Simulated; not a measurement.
## Electronic structure of C₂H₇BrInN (SMILES C[N](C)[InH][Br]) in real space

The calculation's input:

```
crystal:
  periodic: [false, false, false]
  atoms:
    - {symbol: C, position_ang: [-0.516948, -0.673005, 1.252256]}
    - {symbol: N, position_ang: [-0.042743, -0.040485, 0.049063]}
    - {symbol: C, position_ang: [1.188797, 0.680804, 0.234664]}
    - {symbol: In, position_ang: [-1.011900, -0.164030, -1.692963]}
    - {symbol: Br, position_ang: [0.197023, 1.084905, -3.458815]}
    - {symbol: H, position_ang: [-1.452066, -1.211679, 1.077729]}
    - {symbol: H, position_ang: [-0.702515, 0.061812, 2.050251]}
    - {symbol: H, position_ang: [0.213471, -1.396872, 1.644290]}
    - {symbol: H, position_ang: [1.514627, 1.144921, -0.697967]}
    - {symbol: H, position_ang: [1.994793, 0.016414, 0.580552]}
    - {symbol: H, position_ang: [1.078559, 1.476202, 0.986921]}
    - {symbol: H, position_ang: [-2.461100, -0.978967, -2.025972]}
basis:
  gaussian: {orbitals: def2-TZVPP}
hamiltonian: {xc: pbe0, dispersion: d4}
output: {orbitals: {seedname: orbitals}}
```

Command:

```sh
dft run in.yaml --threads 2 --pin off --events-out ev --progress --plain --max-ram 32768MiB --backend cuda --devices 0, --max-vram 18GiB
```

Geometry: PBE0-D4/def2-TZVP; core potentials replace the inner electrons of In.

These are results of RKS PBE0-D4/def2-TZVPP, not measurements.

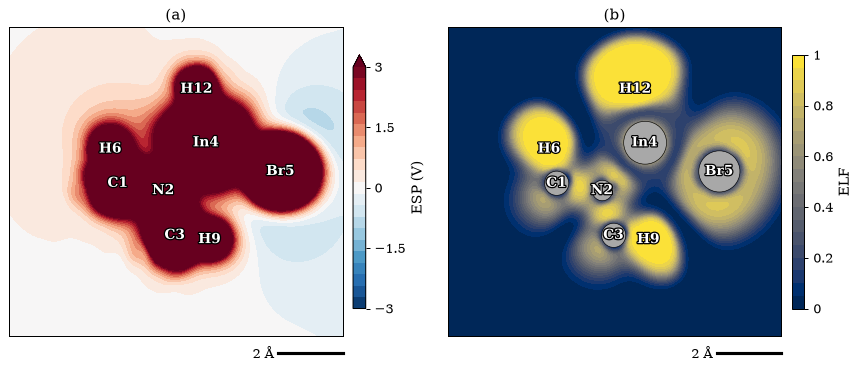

Figure 1. (a) electrostatic potential; (b) electron localisation function on the plane of atoms N2, C1 and H6. Grey discs cover the atomic cores in the ELF map.

**What does the map show?**

Atoms in the plane: C, N, In, Br and H. C–N (1.44 Å): the ELF peaks at about 0.90 between the atoms, as expected for a covalent bond. In–N (2.00 Å): the ELF peaks at about 0.85 in the valence shell of N, 0.6 Å from its nucleus, and drops to about 0.15 between the two atoms. In–Br (2.48 Å): the ELF peaks at about 0.75 in the valence shell of Br, 1.0 Å from its nucleus, and drops to about 0.15 between the two atoms. C–H (1.09 Å): the ELF climbs to about 1 towards the hydrogen, as it does in any bond to H (a covalent bond by its length). In–H (1.70 Å): the ELF climbs to about 1 towards the hydrogen. The ELF also peaks beside Br5, away from the bonds: lone-pair regions. In this plane, outside the dense part of the molecule, the potential is most negative (−0.8 V) near Br5.

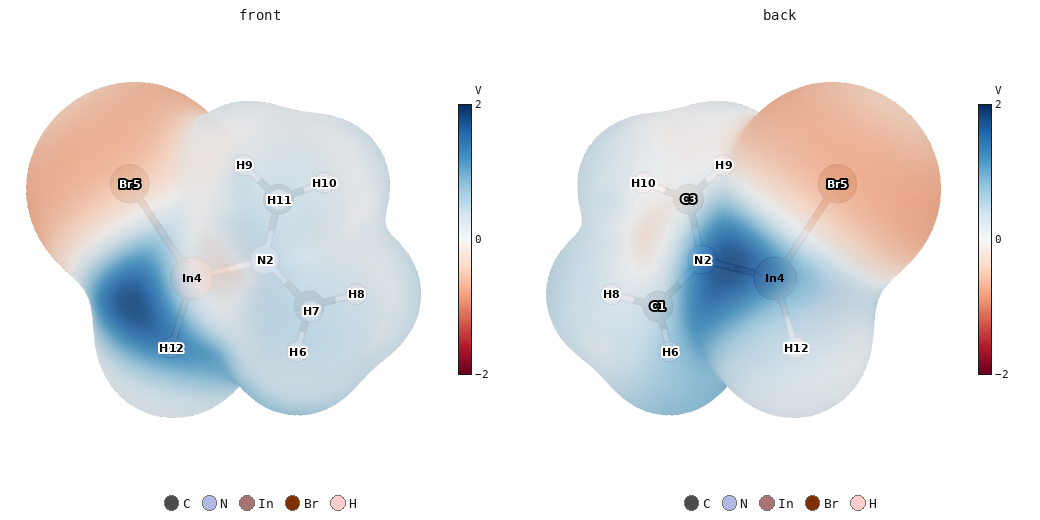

Figure 2. The molecular electrostatic potential painted on the density surface at 0.001 e/bohr³, seen from the front and from behind; the colour scale runs from red (negative) to blue (positive).

**Where is the surface potential most negative and most positive?**

The most negative region (about −0.7 V) lies over Br5, the most positive (about +1.8 V) over In4.

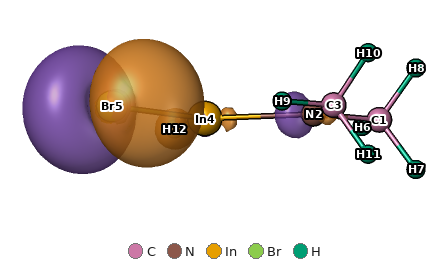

Figure 3. The HOMO−1 at ±0.15 Å⁻³ᐟ² (orange and purple are the two phases), seen from one side.

**Describe this orbital and give its energy.**

Its weight (Hirshfeld) is mainly on Br5 (about 85 %) and In4 (about 5 %); largely a lone pair of Br5. Its energy is −7.96 eV.

Cost: the PBE0-D4/def2-TZVPP single point behind this (12 atoms in its input) took 3.1 s of wall time on one NVIDIA H100 GPU, with 2 threads of AMD EPYC 7R13. The host and GPU were shared, and the program was a development build.
